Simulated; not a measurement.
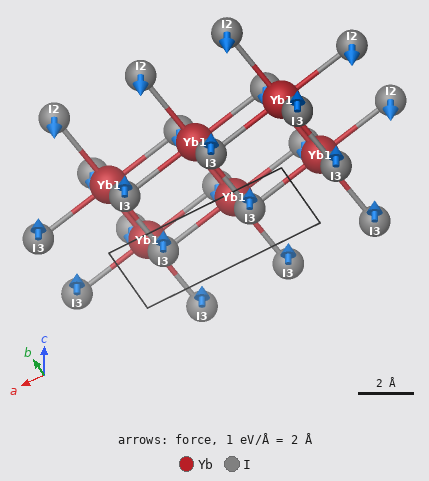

Starting geometry of a slab of composition YbI₂ with the computed forces as blue arrows. A ball-and-stick model of the 2 × 1 repeat of the cell, outlined in the plane, without the vacuum, seen from a free direction.

The calculation used DFT PBE+D3(BJ), scalar-relativistic, plane waves, PAW; settings changed.

Input
```yaml
crystal:
  lattice:
    - [4.7010628393, 0.0, 0.0]
    - [-2.3505314197, 4.0712398436, 0.0]
    - [0.0, 0.0, 32.0]
  atoms:
    - { symbol: Yb, position: [0.0, 0.0, 0.5] }
    - { symbol: I, position: [0.3333333333, 0.6666666667, 0.5566627844] }
    - { symbol: I, position: [0.6666666667, 0.3333333333, 0.4433372156] }
  periodic: [true, true, false]
basis:
  ecutwfc: 420
kpoints:
  mp_grid: { grid: [9, 9, 1] }
hamiltonian:
  xc: pbe
  dispersion: d3bj
scf:
  occupations: { method: gaussian, width: 0.02 }
output:
  forces: true
  eigenvalues: true
  stress: true
relax:
  adjacent_minimum: "off"
  f_tol: 0.01
  max_steps: 40
accuracy: high
```

Run as
```bash
dft run input.yaml --threads 4 --pin off --max-ram 10240MiB --backend cpu --events-out ev --progress --plain --runs-dir out
```

### What follows when this structure is relaxed?

It isn't relaxed: the largest force vector, on I atoms, is 0.43 eV/Å. The atoms end up moving mostly along the starting forces (cosine between the two patterns 1.00). After 2 geometry steps the energy has fallen by 62.2 meV per cell of the calculation. The largest force component goes from 0.43 to 0.0035 eV/Å. The largest moves relative to the layer's centre, 0.14 Å, are those of I2 and I3. I2 goes along the normal (−c). Yb stays in place. The cell doesn't change. Some distances before and after: Yb1–I2 3.264 → 3.188 Å. Among the angles between lasting bonds that change: I2–Yb1–I3 87.9° → 85.0°, I2–Yb1–I2 92.1° → 95.0°, Yb1–I2–Yb1 92.1° → 95.0°.

Limits of the set-up: 4f states are treated without a Hubbard U.

Run time: the run behind this (3 atoms in its input) needed 19 s of wall time on 4 threads of Arm Neoverse V1, with a peak memory of 1.1 GiB. The host was shared, so the time is rough. The program was a development build.
